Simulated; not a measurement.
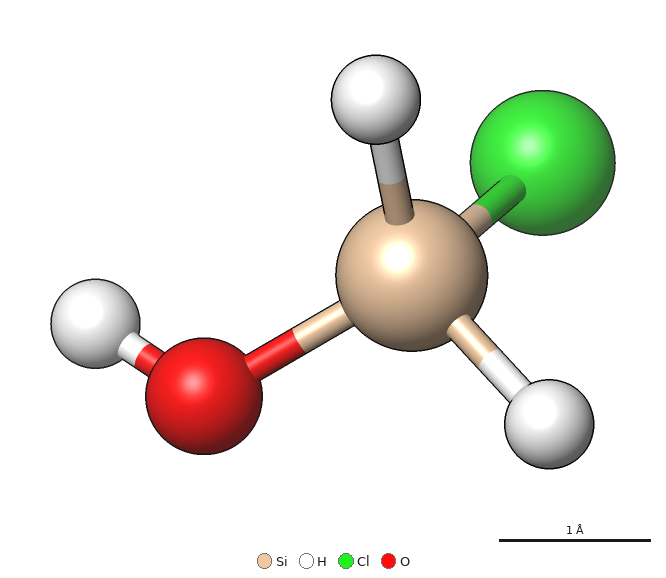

Every bond is drawn as one stick, whatever its order.

The geometry was computed by an optimisation with PBE0-D4/def2-TZVP.

> Which formula does it have?

ClH3OSi, 6 atoms: 1 chlorine, 3 hydrogen, 1 oxygen and 1 silicon.

> Count the bonded pairs by element.

2 Si–H, 1 O–Si, 1 Cl–Si, 1 O–H. Sticks follow a distance rule.

> How many atoms are distinct by symmetry?

6: 1 Si, 1 H, 1 H, 1 Cl, 1 O, 1 H.

> Give the symmetry (Schoenflies symbol).

C1.

The parts below concern this one geometry. Atoms keep their numbers from picture to picture.

### Shape

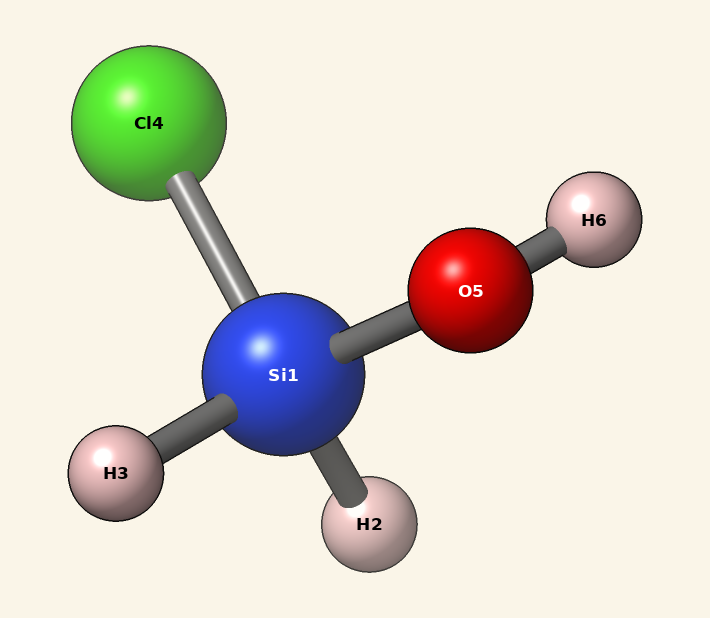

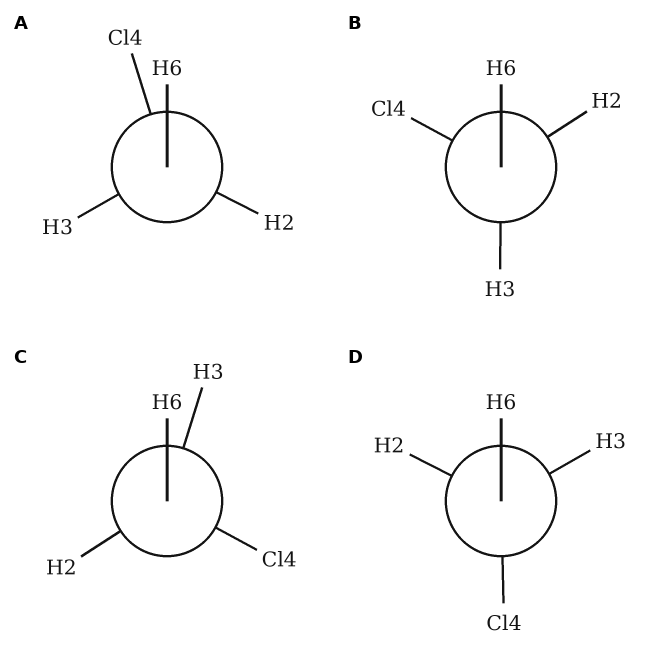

Distant atoms are faded towards the background colour. Bonds that would overlap in a projection are set slightly apart.

> Which Newman projection shows the view along O5–Si1, with O5 in front?

B. The torsion angle H6–O5–Si1–Cl4 is −61°, synclinal (gauche).

### Vibrations

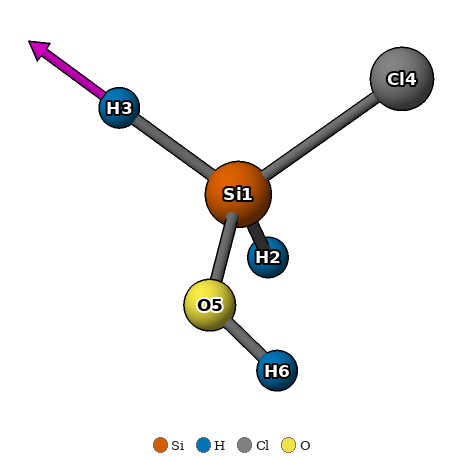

The arrows show one normal mode. Harmonic vibrations computed with RKS PBE0-D4/def2-TZVP at a stationary point of the same level.

> What kind of motion is it?

Mostly Si–H stretching.

> At what wavenumber does it lie?

2287 cm⁻¹; it is mode 11 of 12 counted from the lowest.

### Dipole moment

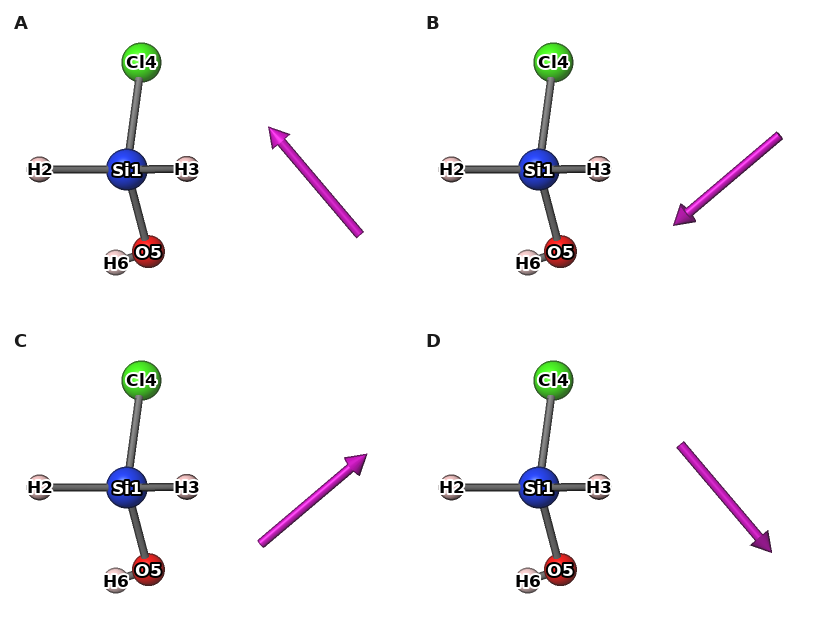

The same molecule four times, each with an arrow. Method: RKS PBE0-D4/def2-TZVP.

> Which arrow points along the dipole moment, from the negative to the positive end?

B. The dipole moment is 1.46 D; it points from the side of H3, Cl4 to the side of H6 (the outermost atoms at the two ends).

### Charges

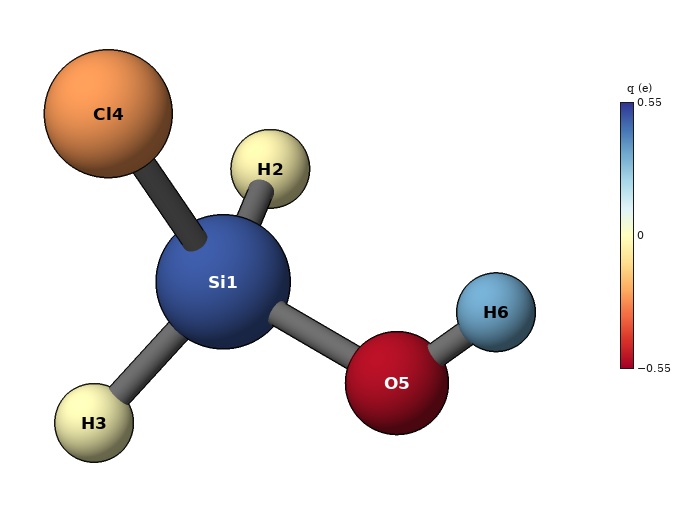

Atoms are coloured by their Mulliken charges. Level of theory: RKS PBE0-D4/def2-TZVP.

List the Mulliken charges.

```
atom  value (e)
 Si1       0.48
  H2      −0.03
  H3      −0.02
 Cl4      −0.25
  O5      −0.51
  H6       0.33
```

Mulliken values depend strongly on the basis set and can even reverse the polarity of a bond.

Wall time of the runs with 6 atoms in the input: PBE0-D4/def2-TZVP relaxation, 6 s; PBE0-D4/def2-TZVP vibrational analysis, 30 s. They ran on 4 threads of Intel Xeon at 2.7 GHz. Launch command: `dft run in.yaml --threads 4 --pin off --events-out ev --progress --plain --max-ram 9574MiB`. The times give a sense of scale, and aren't a controlled comparison. The hosts were shared with other jobs. The program was a development build.
